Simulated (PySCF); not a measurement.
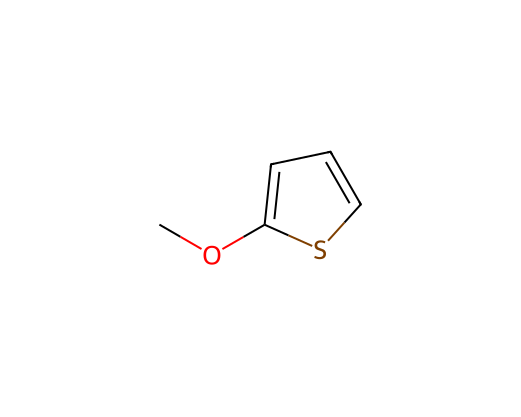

Simulated data, not a measurement (program: PySCF).

2D structure.

### Write the SMILES.

COc1cccs1

### Give the formula, hydrogens included.

C5H6OS.

Cost: the PBE0-D3(BJ)/def2-SVP geometry optimisation behind this (13 atoms in its input) took 46 s of wall time on one thread (processor not recorded).
